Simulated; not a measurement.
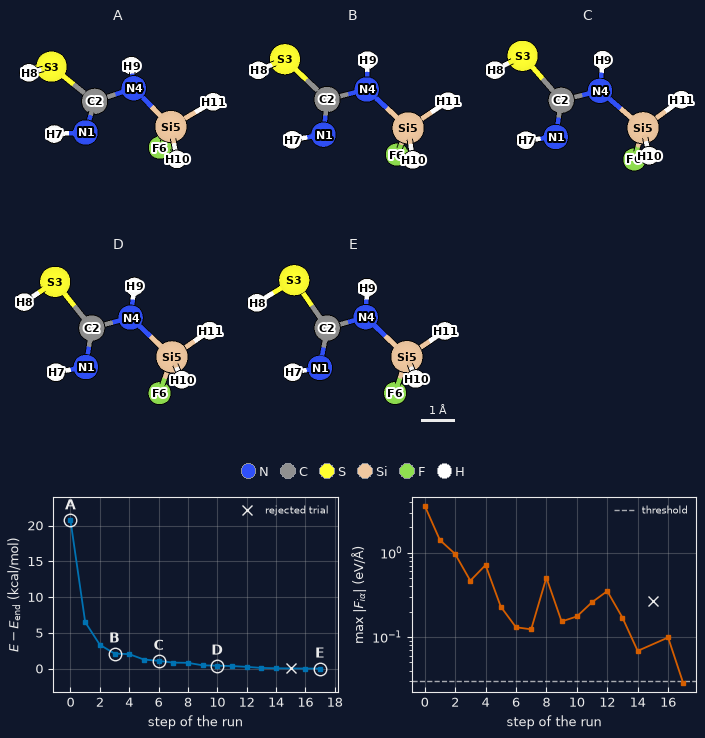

Frames of a relaxation of CH$_{5}$FN$_{2}$SSi (coarse preliminary run), marked on the history of the run. A ball-and-stick model, seen at a tilt.

The start comes from a force field.

The calculation used RKS PBE-D4/def2-SVP. (force threshold 0.03 eV/Å; at most 200 steps)

What happens along the run?

Over 16 accepted moves (17 points after the start) the energy falls by 20.7 kcal/mol. The largest force component goes from 3.6 to 0.028 eV/Å. The line search rejected the trial step at point 15 of the run, counted from 0. S3 moves most after the best rigid fit: 0.88 Å. Largest moves by element: S 0.88 Å, F 0.58 Å, N 0.53 Å, H 0.41 Å, C 0.10 Å, Si 0.05 Å. Some distances before and after: N4–Si5 1.684 → 1.762 Å, C2–S3 1.742 → 1.816 Å, N4–H9 1.064 → 1.022 Å, Si5–H10 1.452 → 1.489 Å. Among the angles between lasting bonds that change: N1–C2–S3 115.5° → 129.0°, Si5–N4–H9 109.0° → 122.1°, N1–C2–N4 129.5° → 119.5°. Among other motions, groups turn about C2–S3 by about 50°. Cost: 23 s on 4 threads of Arm Neoverse V2 (shared host). From step 0 to 3: H9 moves most (0.28 Å), energy −18.6 kcal/mol. From step 3 to 6: N and S atoms move most (0.21 Å), energy −1.02 kcal/mol. From step 6 to 10: F6 moves most (0.29 Å), energy −0.67 kcal/mol. From step 10 to 17: S3 moves most (0.33 Å), energy −0.41 kcal/mol.

| step | E − E(0), kcal/mol | largest force component, eV/Å | note |
| --- | --- | --- | --- |
| 0 | 0.00 | 3.6240 |  |
| 1 | -14.20 | 1.4154 |  |
| 2 | -17.38 | 0.9686 |  |
| 3 | -18.60 | 0.4661 |  |
| 4 | -18.68 | 0.7151 |  |
| 5 | -19.44 | 0.2296 |  |
| 6 | -19.62 | 0.1306 |  |
| 7 | -19.87 | 0.1235 |  |
| 8 | -19.90 | 0.5076 |  |
| 9 | -20.24 | 0.1531 |  |
| 10 | -20.29 | 0.1753 |  |
| 11 | -20.35 | 0.2589 |  |
| 12 | -20.46 | 0.3507 |  |
| 13 | -20.61 | 0.1698 |  |
| 14 | -20.66 | 0.0685 |  |
| 15 | -20.65 | 0.2666 | rejected |
| 16 | -20.69 | 0.0988 |  |
| 17 | -20.71 | 0.0282 |  |
